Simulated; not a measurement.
```yaml
atoms:
  - { symbol: Si, position_ang: [-0.0849, 0.1902, -1.9365] }
  - { symbol: H, position_ang: [0.6597, -1.0962, -1.8985] }
  - { symbol: H, position_ang: [-0.3189, 0.5662, -3.3545] }
  - { symbol: H, position_ang: [0.7057, 1.2470, -1.2609] }
  - { symbol: H, position_ang: [-1.3918, 0.0180, -1.2533] }
  - { symbol: N, position_ang: [0.5331, -0.6177, 1.3884] }
  - { symbol: C, position_ang: [-0.3720, 0.2964, 1.8057] }
  - { symbol: O, position_ang: [-0.1380, 1.4655, 1.9836] }
  - { symbol: H, position_ang: [1.4909, -0.3369, 1.2590] }
  - { symbol: H, position_ang: [0.2921, -1.5887, 1.3085] }
  - { symbol: H, position_ang: [-1.3758, -0.1439, 1.9584] }
```

Geometry: PBE0-D4/def2-TZVP.

Level of theory: RKS PBE0-D4/def2-TZVPPD.

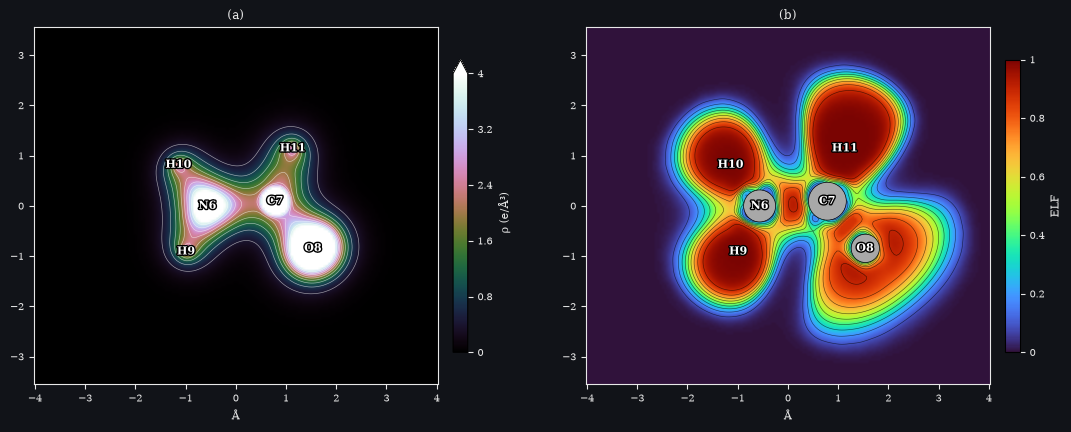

SiH4···CH3NO. (a) total electron density; (b) electron localisation function on the plane of atoms O8, C7 and H11. Grey discs cover the atomic cores in the ELF map.

Question: Describe what can be read from this map.

Answer:
- The plane passes through N, C, O and H nuclei.
- C–O (1.21 Å): ρ at the midpoint is about 3.4 e/Å³; the ELF peaks at about 0.85 between the atoms; a multiple bond.
- C–N (1.35 Å): ρ is about 2.4 e/Å³ halfway; the ELF peaks at about 0.90 between the atoms; localised, covalent bonding.
- N–H (1.00 Å): ρ at the midpoint is about 3 e/Å³; the ELF climbs to about 1 towards the hydrogen, as it does in any bond to H (an ordinary covalent bond to hydrogen).
- C–H (1.11 Å): ρ at the midpoint is about 2.1 e/Å³; the ELF climbs to about 1 towards the hydrogen; an ordinary covalent bond to hydrogen.
- The ELF also peaks beside O8, away from the bonds: lone-pair regions.

Run time: the PBE0-D4/def2-TZVPPD run behind this (11 atoms in its input) took 2.1 s (wall time) on 4 threads of Intel Xeon Platinum 8488C. The command was `dft run in.yaml --threads 4 --pin off --events-out ev --progress --plain --max-ram 9574MiB`. The host was shared, so the time is rough. The program was a development build.
